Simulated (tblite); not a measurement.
Geometry relaxation of C₂H₃F₃O

- system: C₂H₃F₃O, SMILES OCC(F)(F)F
- method: GFN2-xTB geometry optimisation, gas phase (tblite 0.8.0)

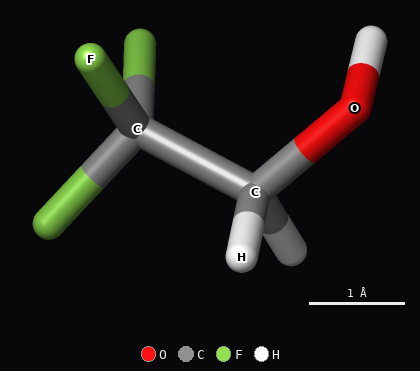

**Figure 1.** The starting structure (stick view, seen at a tilt). Bond lengths as drawn: C–C 1.44 Å, C–F 1.35 to 1.40 Å, C–H 1.06 to 1.16 Å, C–O 1.44 Å and H–O 1.03 Å.

Input:
```
{"job": {"xc": "GFN2-xTB", "basis": "xTB", "kind": "relax"}, "charge": 0, "multiplicity": 1}
O      1.563000    -0.028900     0.479200
C      0.411600    -0.475400    -0.253200
C     -0.805900     0.225100     0.071000
F     -1.132000     0.160700     1.381700
F     -1.833700    -0.373400    -0.665000
F     -0.830200     1.586900    -0.213000
H      1.699500     0.976700     0.322900
H      0.658100    -0.459800    -1.288900
H      0.324000    -1.587900     0.064700
```

The first line tells a small driver script what to run in tblite; the rest is the geometry in Å.

Run on 1 CPU thread, shared host.

Command:
```bash
OMP_NUM_THREADS=1 python <driver script> task.json out
```

The program's output:
```
step      E/eV     max force
  0    -654.61592    4.069
  1    -654.95887    0.772
  2    -654.99090    0.485
  3    -655.02045    0.331
  4    -655.02513    0.224
  5    -655.02783    0.181
  6    -655.03036    0.191
  7    -655.03305    0.185
  8    -655.03479    0.116
  9    -655.03597    0.103
 10    -655.03687    0.096
 11    -655.03757    0.089
 12    -655.03798    0.056
 13    -655.03825    0.046
 14    -655.03846    0.050
 15    -655.03863    0.042
 16    -655.03873    0.023
 17    -655.03879    0.019
 18    -655.03884    0.021
 19    -655.03890    0.028
 20    -655.03898    0.031
 21    -655.03908    0.033
 22    -655.03919    0.030
 23    -655.03929    0.029
 24    -655.03939    0.031
 25    -655.03951    0.038
 26    -655.03965    0.043
 27    -655.03979    0.042
 28    -655.03991    0.030
 29    -655.04000    0.024
 30    -655.04005    0.019
 31    -655.04008    0.018
 32    -655.04011    0.015
 33    -655.04013    0.016
 34    -655.04018    0.028
 35    -655.04025    0.031
 36    -655.04031    0.022
 37    -655.04036    0.018
 38    -655.04040    0.020
 39    -655.04044    0.025
 40    -655.04050    0.029
 41    -655.04056    0.021
 42    -655.04059    0.020
 43    -655.04061    0.018
 44    -655.04065    0.021
 45    -655.04071    0.026
 46    -655.04076    0.026
 47    -655.04080    0.017
 48    -655.04082    0.011
 49    -655.04083    0.011
 50    -655.04084    0.006
 51    -655.04085    0.004
 52    -655.04085    0.002
```

Trajectory as extended XYZ (Å, eV, eV/Å), 12 frames, from step=0 to step=52:
```
9
Properties=species:S:1:pos:R:3:forces:R:3 step=0 energy=-654.61592
O     1.5630   -0.0289    0.4792   -0.5520   1.9180  -0.5990
C     0.4116   -0.4754   -0.2532    3.1480  -2.1670   1.3960
C    -0.8059    0.2251    0.0710   -2.8730   1.2670   0.3090
F    -1.1320    0.1607    1.3817   -0.0360  -0.0750  -0.8510
F    -1.8337   -0.3734   -0.6650    0.8040   1.0150   0.9610
F    -0.8302    1.5869   -0.2130    0.1090  -1.5860   0.0110
H     1.6995    0.9767    0.3229   -0.3080  -2.0460   0.2990
H     0.6581   -0.4598   -1.2889   -0.1560   0.1220  -1.1210
H     0.3240   -1.5879    0.0647   -0.1380   1.5510  -0.4070
9
Properties=species:S:1:pos:R:3:forces:R:3 step=4 energy=-655.02513
O     1.5601   -0.0056    0.4925   -0.0040  -0.0060   0.0340
C     0.4835   -0.4950   -0.2353   -0.0900  -0.0140  -0.0360
C    -0.8330    0.2231    0.0741   -0.0170   0.0290   0.1280
F    -1.1572    0.1539    1.3691   -0.0540  -0.0940  -0.0110
F    -1.8299   -0.3262   -0.6287   -0.1430  -0.0210   0.0000
F    -0.8233    1.5310   -0.2276    0.1850   0.0270  -0.1240
H     1.6822    0.9355    0.3183    0.0120   0.0450  -0.0270
H     0.6437   -0.4566   -1.3229   -0.0080   0.0830   0.0080
H     0.3281   -1.5362    0.0598    0.1180  -0.0480   0.0280
9
Properties=species:S:1:pos:R:3:forces:R:3 step=9 energy=-655.03597
O     1.5506    0.0002    0.4963   -0.0090   0.0250   0.0360
C     0.4775   -0.4993   -0.2333    0.0050  -0.0310  -0.0010
C    -0.8407    0.2170    0.0789    0.0480  -0.0580   0.0050
F    -1.1742    0.1419    1.3695    0.0080   0.0990  -0.0280
F    -1.8535   -0.3153   -0.6179   -0.0160   0.0330  -0.0420
F    -0.7816    1.5211   -0.2471   -0.0090  -0.0480   0.0790
H     1.6825    0.9385    0.3111   -0.0230   0.0250  -0.0320
H     0.6368   -0.4358   -1.3202   -0.0240  -0.0050   0.0230
H     0.3569   -1.5443    0.0621    0.0200  -0.0400  -0.0400
9
Properties=species:S:1:pos:R:3:forces:R:3 step=14 energy=-655.03846
O     1.5444    0.0066    0.5027   -0.0260   0.0020  -0.0230
C     0.4779   -0.5063   -0.2307    0.0020   0.0020   0.0170
C    -0.8401    0.2096    0.0812   -0.0140   0.0210  -0.0190
F    -1.1783    0.1526    1.3695   -0.0090  -0.0240   0.0170
F    -1.8586   -0.3072   -0.6220    0.0450   0.0090   0.0190
F    -0.7687    1.5140   -0.2408    0.0160   0.0160  -0.0030
H     1.6756    0.9427    0.3021   -0.0300  -0.0100  -0.0110
H     0.6322   -0.4325   -1.3172    0.0110  -0.0150   0.0110
H     0.3699   -1.5557    0.0545    0.0070   0.0000  -0.0080
9
Properties=species:S:1:pos:R:3:forces:R:3 step=18 energy=-655.03884
O     1.5416    0.0080    0.5026    0.0170   0.0030   0.0000
C     0.4772   -0.5075   -0.2294    0.0010  -0.0040  -0.0060
C    -0.8394    0.2109    0.0823    0.0090  -0.0060   0.0050
F    -1.1800    0.1517    1.3708    0.0040  -0.0060  -0.0110
F    -1.8551   -0.3049   -0.6222   -0.0170   0.0030  -0.0110
F    -0.7642    1.5155   -0.2392    0.0100  -0.0010   0.0120
H     1.6684    0.9433    0.2978   -0.0120   0.0120  -0.0020
H     0.6329   -0.4350   -1.3156    0.0010  -0.0030  -0.0040
H     0.3727   -1.5580    0.0521   -0.0130   0.0020   0.0170
9
Properties=species:S:1:pos:R:3:forces:R:3 step=23 energy=-655.03929
O     1.5437    0.0123    0.4972   -0.0190   0.0070  -0.0170
C     0.4783   -0.5111   -0.2291   -0.0050   0.0010   0.0000
C    -0.8364    0.2098    0.0820   -0.0100   0.0010  -0.0040
F    -1.1805    0.1443    1.3687    0.0000  -0.0080   0.0150
F    -1.8546   -0.2971   -0.6268    0.0160   0.0230  -0.0090
F    -0.7522    1.5164   -0.2295   -0.0070  -0.0050  -0.0020
H     1.6518    0.9503    0.2925    0.0170   0.0040   0.0170
H     0.6346   -0.4417   -1.3155   -0.0120  -0.0230  -0.0070
H     0.3695   -1.5592    0.0598    0.0210   0.0010   0.0060
9
Properties=species:S:1:pos:R:3:forces:R:3 step=28 energy=-655.03991
O     1.5430    0.0205    0.4859    0.0260  -0.0040   0.0140
C     0.4772   -0.5155   -0.2302    0.0120   0.0030   0.0050
C    -0.8343    0.2085    0.0820    0.0000   0.0100  -0.0050
F    -1.1817    0.1305    1.3680   -0.0130  -0.0020  -0.0230
F    -1.8525   -0.2785   -0.6383   -0.0180  -0.0150   0.0010
F    -0.7385    1.5173   -0.2156    0.0000   0.0220   0.0160
H     1.6365    0.9625    0.2919   -0.0010  -0.0070  -0.0090
H     0.6298   -0.4613   -1.3182   -0.0170  -0.0070   0.0010
H     0.3748   -1.5599    0.0738    0.0130   0.0000   0.0000
9
Properties=species:S:1:pos:R:3:forces:R:3 step=33 energy=-655.04013
O     1.5460    0.0222    0.4827   -0.0040  -0.0010  -0.0110
C     0.4783   -0.5161   -0.2295   -0.0130   0.0010  -0.0010
C    -0.8342    0.2094    0.0811    0.0110  -0.0070   0.0100
F    -1.1857    0.1258    1.3655   -0.0120   0.0000  -0.0030
F    -1.8525   -0.2742   -0.6422    0.0130   0.0050  -0.0040
F    -0.7353    1.5203   -0.2086   -0.0040  -0.0110   0.0030
H     1.6332    0.9650    0.2901    0.0090   0.0000  -0.0080
H     0.6259   -0.4685   -1.3188    0.0030   0.0060   0.0110
H     0.3786   -1.5597    0.0789   -0.0020   0.0060   0.0030
9
Properties=species:S:1:pos:R:3:forces:R:3 step=37 energy=-655.04036
O     1.5510    0.0246    0.4740   -0.0040   0.0080   0.0150
C     0.4781   -0.5172   -0.2271    0.0000   0.0040   0.0060
C    -0.8342    0.2091    0.0837    0.0040  -0.0010  -0.0010
F    -1.1987    0.1191    1.3641    0.0100  -0.0140  -0.0060
F    -1.8472   -0.2676   -0.6515    0.0010  -0.0010  -0.0060
F    -0.7311    1.5214   -0.1966    0.0030  -0.0010  -0.0010
H     1.6329    0.9679    0.2817    0.0090   0.0030  -0.0120
H     0.6213   -0.4743   -1.3173   -0.0120  -0.0020   0.0080
H     0.3823   -1.5590    0.0882   -0.0110   0.0030  -0.0050
9
Properties=species:S:1:pos:R:3:forces:R:3 step=42 energy=-655.04059
O     1.5531    0.0295    0.4718   -0.0120   0.0000   0.0040
C     0.4782   -0.5166   -0.2228   -0.0020  -0.0030  -0.0070
C    -0.8341    0.2088    0.0854   -0.0020   0.0010  -0.0030
F    -1.2076    0.1082    1.3620   -0.0010   0.0000   0.0000
F    -1.8413   -0.2625   -0.6619   -0.0050   0.0040   0.0040
F    -0.7275    1.5225   -0.1860   -0.0060   0.0040   0.0090
H     1.6382    0.9705    0.2689    0.0040  -0.0060  -0.0090
H     0.6140   -0.4792   -1.3136    0.0180   0.0000  -0.0080
H     0.3813   -1.5572    0.0956    0.0060   0.0000   0.0100
9
Properties=species:S:1:pos:R:3:forces:R:3 step=47 energy=-655.04080
O     1.5501    0.0344    0.4730    0.0100   0.0000  -0.0040
C     0.4777   -0.5166   -0.2213   -0.0010   0.0040   0.0070
C    -0.8355    0.2087    0.0856   -0.0050  -0.0010   0.0020
F    -1.2155    0.0974    1.3596    0.0020  -0.0030   0.0000
F    -1.8396   -0.2559   -0.6699   -0.0090   0.0080  -0.0020
F    -0.7268    1.5248   -0.1727   -0.0040  -0.0050  -0.0040
H     1.6457    0.9701    0.2520    0.0000   0.0010  -0.0020
H     0.6153   -0.4840   -1.3126    0.0070  -0.0070   0.0140
H     0.3827   -1.5550    0.1055   -0.0010   0.0020  -0.0110
9
Properties=species:S:1:pos:R:3:forces:R:3 step=52 energy=-655.04085
O     1.5508    0.0359    0.4722    0.0000   0.0010   0.0000
C     0.4777   -0.5164   -0.2201    0.0000  -0.0010  -0.0010
C    -0.8362    0.2086    0.0858    0.0020   0.0000   0.0010
F    -1.2176    0.0937    1.3590   -0.0010   0.0000  -0.0010
F    -1.8401   -0.2525   -0.6723    0.0000   0.0000   0.0020
F    -0.7268    1.5252   -0.1693   -0.0010   0.0000   0.0000
H     1.6470    0.9707    0.2476    0.0010   0.0010   0.0000
H     0.6165   -0.4868   -1.3108    0.0000   0.0000  -0.0010
H     0.3830   -1.5545    0.1072   -0.0010  -0.0020   0.0000
```

Summary:

```tsv
quantity	value
outcome	converged
total energy	−655.0408 eV
peak memory	0.18 GiB
```

Run time: the GFN2-xTB geometry optimisation behind this (9 atoms in its input) took 0.09 s (wall time) on one thread of AMD EPYC 9R45. The machine was shared with other jobs.
